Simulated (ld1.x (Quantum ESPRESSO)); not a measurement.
**Zn: generating and testing an ultrasoft potential**

Do these settings give a usable potential? It is generated, then checked for transferability, scattering, ghosts and hardness.

The numbers are computed with ld1.x (Quantum ESPRESSO) 7.5 (PBE, scalar-relativistic, spin-unpolarised reference atom).

## (1) Settings

The settings as typed:

| Quantity | Value |
| --- | --- |
| element | zinc (Zn, Z = 30) |
| type | ultrasoft |
| frozen core | [Ne] |
| valence charge | 20 |
| reference configuration | 3s2 3p6 3d10 4s1 4p1 |
| partial waves | 3s (bound): rcut 0.90, rcutus 1.10 bohr; 4s (bound): rcut 0.90, rcutus 1.10 bohr; 3p (bound): rcut 1.00, rcutus 1.10 bohr; 4p (bound): rcut 1.00, rcutus 1.10 bohr; 3d (bound): rcut 0.80, rcutus 0.90 bohr; 3d channel at 4 Ry: rcut 0.80, rcutus 0.90 bohr |
| local potential | all-electron potential smoothed inside 1.05 bohr (lloc = -1) |
| core correction | Bessel-smoothed model core, default radius (core density twice the valence density) |
| augmentation charge | PSQ, inside the norm-conserving radii |

## (2) Generation

File Zn.in:

```
 &input
   title='Zn', zed=30., rel=1, dft='PBE', iswitch=3,
   config='[Ar] 3d10 4s1 4p1',
   nld=3, rlderiv=1.20, eminld=-12.0, emaxld=5.0, deld=0.04
 /
 &inputp
   pseudotype=3, tm=.true., lloc=-1, rcloc=1.05,
   nlcc=.true., new_core_ps=.true.,
   which_augfun='PSQ', rmatch_augfun_nc=.true.,
   file_pseudopw='Zn.UPF', file_wfcaegen='ae.wfc', file_wfcncgen='nc.wfc', file_beta='beta', file_chi='chi', file_wfcusgen='us.wfc'
 /
6
3S  1  0   2.00   0.00  0.90  1.10  0.0
4S  2  0   1.00   0.00  0.90  1.10  0.0
3P  2  1   6.00   0.00  1.00  1.10  0.0
4P  3  1   1.00   0.00  1.00  1.10  0.0
3D  3  2  10.00   0.00  0.80  0.90  0.0
3D  3  2   0.00   4.00  0.80  0.90  0.0
 &test
   configts(1)='3s2 3p6 3d10 4s1 4p1'
 /
```

Started as:

```
$ ld1.x < Zn.in > Zn.out
```

The output, Zn.out (without the banner and most projector matrices):

```text
     Program LD1 v.7.5
     --------------------------- All-electron run ----------------------------

     Zn
     scalar relativistic calculation

     atomic number is 30.00
     dft =PBE   lsd =0 sic =0 latt =0  beta=0.20 tr2=1.0E-14
     Exchange-correlation= PBE
                           (   1   4   3   4   0   0   0)
     mesh =1201 r(mesh) =  99.36527 a.u. xmin = -7.00 dx = 0.01250
     1 Ry =  13.60569312 eV, c = 137.03599908

     n l     nl                  e(Ry)          e(Ha)          e(eV)
     1 0     1S 1( 2.00)      -700.2944      -350.1472     -9527.9901
     2 0     2S 1( 2.00)       -85.2926       -42.6463     -1160.4646
     2 1     2P 1( 6.00)       -73.9520       -36.9760     -1006.1685
     3 0     3S 1( 2.00)        -9.6634        -4.8317      -131.4777
     3 1     3P 1( 6.00)        -6.2955        -3.1477       -85.6544
     3 2     3D 1(10.00)        -0.9073        -0.4536       -12.3440
     4 0     4S 1( 1.00)        -0.5440        -0.2720        -7.4013
     4 1     4P 1( 1.00)        -0.1544        -0.0772        -2.1007

     final scf error:  4.3E-15 reached in  40 iterations

     Etot =   -3591.667036 Ry,   -1795.833518 Ha,  -48867.119490 eV

     Ekin =    3648.853010 Ry,    1824.426505 Ha,   49645.174311 eV
     Encl =   -8650.366116 Ry,   -4325.183058 Ha, -117694.226779 eV
     Eh   =    1552.736705 Ry,     776.368352 Ha,   21126.059107 eV
     Exc  =    -142.890635 Ry,     -71.445317 Ha,   -1944.126128 eV

     normalization and overlap integrals

     s(1S/1S) =  1.000000  <r> =   0.0503  <r2> =    0.0034  r(max) =   0.0329
     s(2S/2S) =  1.000000  <r> =   0.2262  <r2> =    0.0604  r(max) =   0.1894
     s(2P/2P) =  1.000000  <r> =   0.1983  <r2> =    0.0482  r(max) =   0.1513
     s(3S/3S) =  1.000000  <r> =   0.6812  <r2> =    0.5363  r(max) =   0.5908
     s(3P/3P) =  1.000000  <r> =   0.7134  <r2> =    0.6017  r(max) =   0.5908
     s(3D/3D) =  1.000000  <r> =   0.9032  <r2> =    1.1017  r(max) =   0.5691
     s(4S/4S) =  1.000000  <r> =   2.5632  <r2> =    7.6867  r(max) =   2.0366
     s(4P/4P) =  1.000000  <r> =   3.9054  <r2> =   18.5377  r(max) =   2.8901

     ------------------------ End of All-electron run ------------------------

     --------------------- Generating US pseudopotential ---------------------

      Generating local potential from pseudized AE potential:
      Matching radius rcloc =   1.0500

      Local pseudo, rcloc= 1.050 Estimated cut-off energy=    22.52 Ry

      Computing core charge for nlcc:

       r > 0.31 : true rho core
      Core charge pseudized with two Bessel functions
      Integrated core pseudo-charge :   7.67
      Wfc-us  3S rcutus= 1.104  Estimated cut-off energy=    44.16 Ry
      Wfc-us  4S rcutus= 1.104  Estimated cut-off energy=    89.59 Ry
      Wfc-us  3P rcutus= 1.104  Estimated cut-off energy=    68.43 Ry
      Wfc-us  4P rcutus= 1.104  Estimated cut-off energy=   124.98 Ry
      Wfc-us  3D rcutus= 0.904  Estimated cut-off energy=   139.73 Ry
      Wfc-us  3D rcutus= 0.904  Estimated cut-off energy=   185.35 Ry

     Q pseudized with Bessel functions
     Expected ecutrho=     697.5388 due to l1=  2   l2=  2

     ------------------- End of pseudopotential generation -------------------

     [... the all-electron block is printed once more ...]


     Computing logarithmic derivative in   1.19730
     Computing logarithmic derivative in   1.19730
     Computing the partial wave expansion
     R is outside the sphere for l=    0 j= 0.00
     R is outside the sphere for l=    0 j= 0.00
     R is outside the sphere for l=    1 j= 0.00
     R is outside the sphere for l=    1 j= 0.00
     R is outside the sphere for l=    2 j= 0.00
     R is outside the sphere for l=    2 j= 0.00

     ---------------------- Testing the pseudopotential ----------------------

     Zn
     scalar relativistic calculation

     atomic number is 30.00   valence charge is 20.00
     dft =PBE   lsd =0 sic =0 latt =0  beta=0.20 tr2=1.0E-14
     mesh =1201 r(mesh) =  99.36527 xmin = -7.00 dx = 0.01250

     n l     nl             e AE (Ry)        e PS (Ry)    De AE-PS (Ry)
     1 0     3S   1( 2.00)       -9.66343       -9.66337       -0.00006
     2 1     3P   1( 6.00)       -6.29548       -6.29544       -0.00005
     3 2     3D   1(10.00)       -0.90727       -0.90724       -0.00003
     2 0     4S   1( 1.00)       -0.54398       -0.54397       -0.00002
     3 1     4P   1( 1.00)       -0.15440       -0.15438       -0.00001

     eps = 9.3E-15  iter =  6

     Etot =   -3591.667036 Ry,   -1795.833518 Ha,  -48867.119490 eV
     Etotps =  -508.223822 Ry,    -254.111911 Ha,   -6914.737353 eV

     Ekin =     180.469898 Ry,      90.234949 Ha,    2455.418045 eV
     Encl =   -1007.587088 Ry,    -503.793544 Ha,  -13708.920714 eV
     Ehrt =     403.871176 Ry,     201.935588 Ha,    5494.947277 eV
     Ecxc =     -96.858896 Ry,     -48.429448 Ha,   -1317.832409 eV
     (Ecc =     -48.500957 Ry,     -24.250479 Ha,    -659.889139 eV)
     Epseu=      11.881089 Ry,       5.940544 Ha,     161.650447 eV

     ---------------------- End of pseudopotential test ----------------------
```

Wall time 1.9 s (1 thread of Neoverse-V2, shared host). (Generation and the later configuration tests together.)

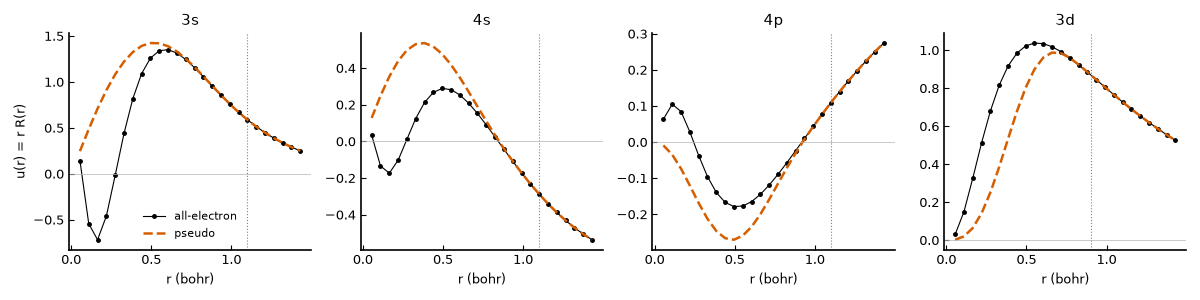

Bound waves of the atom and their pseudo partners (3s, 4s, 4p, 3d), with the matching radii dotted. The curves join 26 sampled radii, too few to resolve the innermost nodes.

## (3) Configuration tests

File Zn.test.in:

```
 &input
   title='Zn', zed=30., rel=1, dft='PBE', iswitch=2,
   config='[Ar] 3d10 4s1 4p1'
 /
 &test
   file_pseudo='Zn.UPF', nconf=8,
   configts(1)='3s2 3p6 3d10 4s1 4p1',
   configts(2)='3s2 3p6 3d10 4s2 4p0',
   configts(3)='3s2 3p6 3d10 4s1 4p0',
   configts(4)='3s2 3p6 3d10 4s0 4p0',
   configts(5)='3s2 3p5 3d10 4s2 4p0',
   configts(6)='3s2 3p6 3d8 4s0 4p0',
   configts(7)='3s2 3p6 3d10 4s0 4p1',
   configts(8)='3s2 3p6 3d9 4s2 4p0'
 /
```

Started as:

```
$ ld1.x < Zn.test.in > Zn.test.out
```

Zn.test.out, the pseudopotential blocks:

```text
     ---------------------- Testing the pseudopotential ----------------------

     Zn
     scalar relativistic calculation

     atomic number is 30.00   valence charge is 20.00
     dft =PBE   lsd =0 sic =0 latt =0  beta=0.20 tr2=1.0E-14
     mesh =1201 r(mesh) =  99.36527 xmin = -7.00 dx = 0.01250

     n l     nl             e AE (Ry)        e PS (Ry)    De AE-PS (Ry)
     1 0     3S   1( 2.00)       -9.66343       -9.66337       -0.00006
     2 1     3P   1( 6.00)       -6.29548       -6.29544       -0.00005
     3 2     3D   1(10.00)       -0.90727       -0.90724       -0.00003
     2 0     4S   1( 1.00)       -0.54398       -0.54397       -0.00002
     3 1     4P   1( 1.00)       -0.15440       -0.15438       -0.00001

     eps = 9.3E-15  iter =  6

     Etot =   -3591.667036 Ry,   -1795.833518 Ha,  -48867.119490 eV
     Etotps =  -508.223822 Ry,    -254.111911 Ha,   -6914.737353 eV

     Ekin =     180.469898 Ry,      90.234949 Ha,    2455.418045 eV
     Encl =   -1007.587088 Ry,    -503.793544 Ha,  -13708.920714 eV
     Ehrt =     403.871176 Ry,     201.935588 Ha,    5494.947277 eV
     Ecxc =     -96.858896 Ry,     -48.429448 Ha,   -1317.832409 eV
     (Ecc =     -48.500957 Ry,     -24.250479 Ha,    -659.889139 eV)
     Epseu=      11.881089 Ry,       5.940544 Ha,     161.650447 eV

     ---------------------- End of pseudopotential test ----------------------

     ---------------------- Testing the pseudopotential ----------------------

     Zn
     [...]
     n l     nl             e AE (Ry)        e PS (Ry)    De AE-PS (Ry)
     1 0     3S   1( 2.00)       -9.49837       -9.49883        0.00045
     2 1     3P   1( 6.00)       -6.12995       -6.13044        0.00049
     3 2     3D   1(10.00)       -0.74529       -0.74526       -0.00003
     2 0     4S   1( 2.00)       -0.43941       -0.43942        0.00001
     3 1     4P   1( 0.00)       -0.08200       -0.08200       -0.00000

     eps = 5.8E-15  iter = 10

     Etot =   -3592.040867 Ry,   -1796.020433 Ha,  -48872.205716 eV
     Etotps =  -508.597700 Ry,    -254.298850 Ha,   -6919.824225 eV
     dEtot_ae =      -0.373831 Ry
     dEtot_ps =      -0.373878 Ry,   Delta E=       0.000047 Ry

     [...]
     ---------------------- End of pseudopotential test ----------------------

     ---------------------- Testing the pseudopotential ----------------------

     Zn
     [...]
     n l     nl             e AE (Ry)        e PS (Ry)    De AE-PS (Ry)
     1 0     3S   1( 2.00)      -10.20896      -10.20914        0.00018
     2 1     3P   1( 6.00)       -6.84159       -6.84163        0.00004
     3 2     3D   1(10.00)       -1.45234       -1.45251        0.00017
     2 0     4S   1( 1.00)       -1.02881       -1.02878       -0.00003
     3 1     4P   1( 0.00)       -0.57164       -0.57165        0.00001

     eps = 7.5E-15  iter = 10

     Etot =   -3591.314101 Ry,   -1795.657050 Ha,  -48862.317563 eV
     Etotps =  -507.870858 Ry,    -253.935429 Ha,   -6909.935047 eV
     dEtot_ae =       0.352935 Ry
     dEtot_ps =       0.352963 Ry,   Delta E=      -0.000028 Ry

     [...]
     ---------------------- End of pseudopotential test ----------------------

     ---------------------- Testing the pseudopotential ----------------------

     Zn
     [...]
     n l     nl             e AE (Ry)        e PS (Ry)    De AE-PS (Ry)
     1 0     3S   1( 2.00)      -11.03312      -11.03314        0.00002
     2 1     3P   1( 6.00)       -7.66650       -7.66607       -0.00043
     3 2     3D   1(10.00)       -2.26787       -2.26842        0.00055
     2 0     4S   1( 0.00)       -1.69262       -1.69249       -0.00013
     3 1     4P   1( 0.00)       -1.15083       -1.15087        0.00005

     eps = 4.4E-15  iter = 10

     Etot =   -3589.958585 Ry,   -1794.979293 Ha,  -48843.874834 eV
     Etotps =  -506.515285 Ry,    -253.257642 Ha,   -6891.491525 eV
     dEtot_ae =       1.708451 Ry
     dEtot_ps =       1.708537 Ry,   Delta E=      -0.000086 Ry

     [...]
     ---------------------- End of pseudopotential test ----------------------

     ---------------------- Testing the pseudopotential ----------------------

     Zn
     [...]
     n l     nl             e AE (Ry)        e PS (Ry)    De AE-PS (Ry)
     1 0     3S   1( 2.00)      -10.83255      -10.84224        0.00969  !
     2 1     3P   1( 5.00)       -7.45107       -7.45734        0.00627  !
     3 2     3D   1(10.00)       -1.99155       -1.99785        0.00630  !
     2 0     4S   1( 2.00)       -1.17481       -1.17462       -0.00019
     3 1     4P   1( 0.00)       -0.66241       -0.66307        0.00066

     eps = 4.7E-15  iter = 20

     Etot =   -3585.276624 Ry,   -1792.638312 Ha,  -48780.173503 eV
     Etotps =  -501.827942 Ry,    -250.913971 Ha,   -6827.716986 eV
     dEtot_ae =       6.390412 Ry
     dEtot_ps =       6.395879 Ry,   Delta E=      -0.005467 Ry

     [...]
     ---------------------- End of pseudopotential test ----------------------

     ---------------------- Testing the pseudopotential ----------------------

     Zn
     [...]
     n l     nl             e AE (Ry)        e PS (Ry)    De AE-PS (Ry)
     1 0     3S   1( 2.00)      -14.31628      -14.32548        0.00920  !
     2 1     3P   1( 6.00)      -10.91508      -10.92365        0.00858  !
     3 2     3D   1( 8.00)       -5.39104       -5.38739       -0.00366
     2 0     4S   1( 0.00)       -3.64200       -3.64284        0.00084
     3 1     4P   1( 0.00)       -2.88474       -2.88903        0.00429

     eps = 1.5E-15  iter = 15

     Etot =   -3582.436132 Ry,   -1791.218066 Ha,  -48741.526649 eV
     Etotps =  -498.991563 Ry,    -249.495782 Ha,   -6789.126080 eV
     dEtot_ae =       9.230903 Ry
     dEtot_ps =       9.232258 Ry,   Delta E=      -0.001355 Ry

     [...]
     ---------------------- End of pseudopotential test ----------------------

     ---------------------- Testing the pseudopotential ----------------------

     Zn
     [...]
     n l     nl             e AE (Ry)        e PS (Ry)    De AE-PS (Ry)
     1 0     3S   1( 2.00)      -10.34465      -10.34404       -0.00061
     2 1     3P   1( 6.00)       -6.97744       -6.97673       -0.00071
     3 2     3D   1(10.00)       -1.58374       -1.58376        0.00003
     2 0     4S   1( 0.00)       -1.11084       -1.11074       -0.00011
     3 1     4P   1( 1.00)       -0.63824       -0.63818       -0.00006

     eps = 4.2E-16  iter = 10

     Etot =   -3590.849298 Ry,   -1795.424649 Ha,  -48855.993599 eV
     Etotps =  -507.406060 Ry,    -253.703030 Ha,   -6903.611144 eV
     dEtot_ae =       0.817738 Ry
     dEtot_ps =       0.817761 Ry,   Delta E=      -0.000023 Ry

     [...]
     ---------------------- End of pseudopotential test ----------------------

     ---------------------- Testing the pseudopotential ----------------------

     Zn
     [...]
     n l     nl             e AE (Ry)        e PS (Ry)    De AE-PS (Ry)
     1 0     3S   1( 2.00)      -10.75763      -10.76340        0.00577  !
     2 1     3P   1( 6.00)       -7.37658       -7.38209        0.00551  !
     3 2     3D   1( 9.00)       -1.93404       -1.93423        0.00020
     2 0     4S   1( 2.00)       -1.16804       -1.16834        0.00030
     3 1     4P   1( 0.00)       -0.65977       -0.66024        0.00048

     eps = 4.1E-15  iter = 18

     Etot =   -3590.725187 Ry,   -1795.362593 Ha,  -48854.304978 eV
     Etotps =  -507.281644 Ry,    -253.640822 Ha,   -6901.918378 eV
     dEtot_ae =       0.941849 Ry
     dEtot_ps =       0.942177 Ry,   Delta E=      -0.000328 Ry

     [...]
     ---------------------- End of pseudopotential test ----------------------
```

Energies count from the reference configuration 3s2 3p6 3d10 4s1 4p1; the error is all-electron less pseudo.

```csv
valence configuration,charge,ΔE all-electron (eV),error AE − PS (meV)
3s2 3p6 3d10 4s2 4p0,0,-5.086,+0.6
3s2 3p6 3d10 4s1 4p0,+1,4.802,-0.4
3s2 3p6 3d10 4s0 4p0,+2,23.245,-1.2
3s2 3p5 3d10 4s2 4p0,+1,86.946,-74
3s2 3p6 3d8 4s0 4p0,+4,125.593,-18
3s2 3p6 3d10 4s0 4p1,+1,11.126,-0.3
3s2 3p6 3d9 4s2 4p0,+1,12.815,-4.5
```

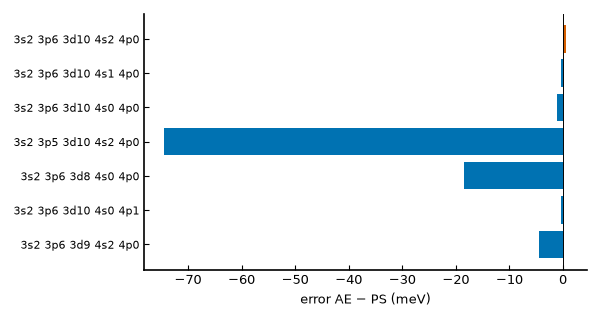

Error of the potential in each test configuration.

## (4) Does it scatter like the atom?

Taken from the files of the generation run. The phase is arctan(r·u′/u) with u = r·R, unwrapped, with energies in Ry. A pole is an energy at which the radial function vanishes at the test radius. The pseudo phase is shifted by a multiple of π to meet the all-electron one at the reference energy. Levels narrower than the energy grid can be missing from the poles. The last column is the largest difference on the grid between −1 and +1 Ry.

```tsv
channel	radius (bohr)	reference (Ry)	poles AE	poles PS	window around the reference with phases within 0.05 rad (Ry)	largest difference near zero (rad)
s	1.20	-0.54	-8.35	-8.35	the whole range	0.000
p	1.20	-0.15	-4.69	-4.69	the whole range	0.000
d	1.20	-0.91	1.17	1.17	the whole range	0.000
```

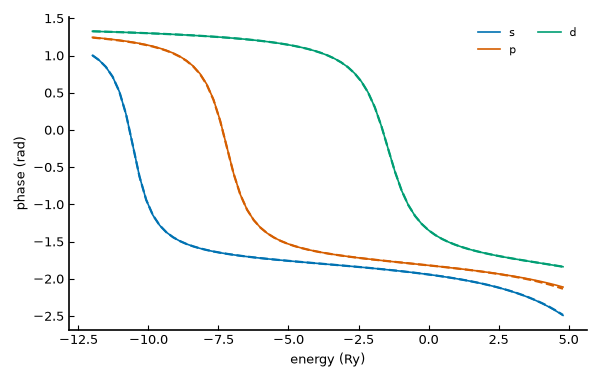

Phases by channel: all-electron solid, pseudo dashed.

## (5) Plane-wave convergence, by spherical Bessel functions

A separate test, outside the generator: the pseudo-atom's Hamiltonian at the reference potential is diagonalised in spherical Bessel functions j_l(qr) that vanish at 20 bohr, with q² up to the cutoff.

All-electron valence levels (Ry): 3s -9.6634, 4s -0.5440, 3p -6.2955, 4p -0.1544, 3d -0.9073. The lowest levels of each channel (Ry) by cutoff; the last column sums, over occupied levels, occupation times the distance from the level at 400 Ry. A positive value at high cutoff is not a bound level.

```tsv
cutoff (Ry)	s #1	s #2	p #1	p #2	d #1	f #1	Σ f·Δε (mRy)
8	-7.6544	-0.3420	-2.3878	-0.0514	0.0370	0.0941	37219.2
18	-9.3335	-0.4714	-5.0664	-0.1009	0.0363	0.0941	17603.8
35	-9.6437	-0.5191	-6.1544	-0.1307	0.0336	0.0941	10351.2
55	-9.6630	-0.5381	-6.2839	-0.1413	-0.2449	0.0941	6721.0
90	-9.6636	-0.5440	-6.2947	-0.1531	-0.8333	0.0941	753.2
140	-9.6637	-0.5441	-6.2957	-0.1543	-0.9062	0.0941	16.6
180	-9.6637	-0.5441	-6.2958	-0.1544	-0.9068	0.0941	9.9
230	-9.6638	-0.5441	-6.2958	-0.1544	-0.9076	0.0941	1.7
300	-9.6638	-0.5441	-6.2958	-0.1544	-0.9077	0.0941	0.7
400	-9.6638	-0.5441	-6.2958	-0.1544	-0.9078	0.0941	0.0
```

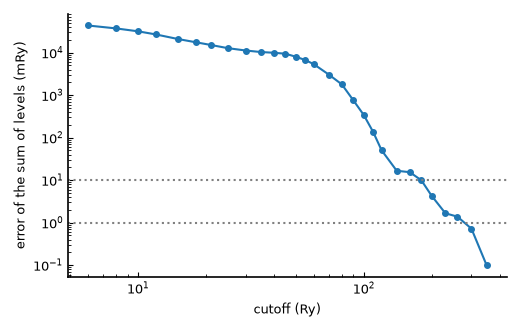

Occupation-weighted error of the valence levels against the cutoff; the dotted lines mark 10 and 1 mRy.

The sum stays within 10 mRy from 180 Ry and within 1 mRy from 300 Ry. The sum leaves out empty levels, which can need more. Ghost test: no level below the all-electron spectrum of its channel (s, p, d, f tested).

## (6) Outcome

| quantity | value |
| --- | --- |
| cutoffs for 10 and 1 mRy, occupied levels | 180 Ry and 300 Ry |
| bound ghosts | none found |
| largest test error (AE − PS) | -74 meV, for 3s2 3p5 3d10 4s2 4p0 |
| largest phase difference near zero energy, channels read | 0.000 rad |
| lowest eigenvalue of the overlap (Bessel basis) | 0.043 (s) |
| density cutoff estimated by the generator | 698 Ry |

The worst unpolarised test, 3s2 3p5 3d10 4s2 4p0, is off by 74 meV on 86.9 eV; by total energies transferability rates as fair. That test lies far up in energy; among those under 40 eV, nearer to bonding, the largest error is 4.5 meV. The potential is very hard: the looser tolerance needs 180 Ry. The slowest occupied level is 3d: taken alone it needs 180 Ry to come within 1 mRy, against 100 Ry for 4p. No bound ghost shows below the valence levels. Near zero energy the phases of the channels with partial waves agree within 0.001 rad.
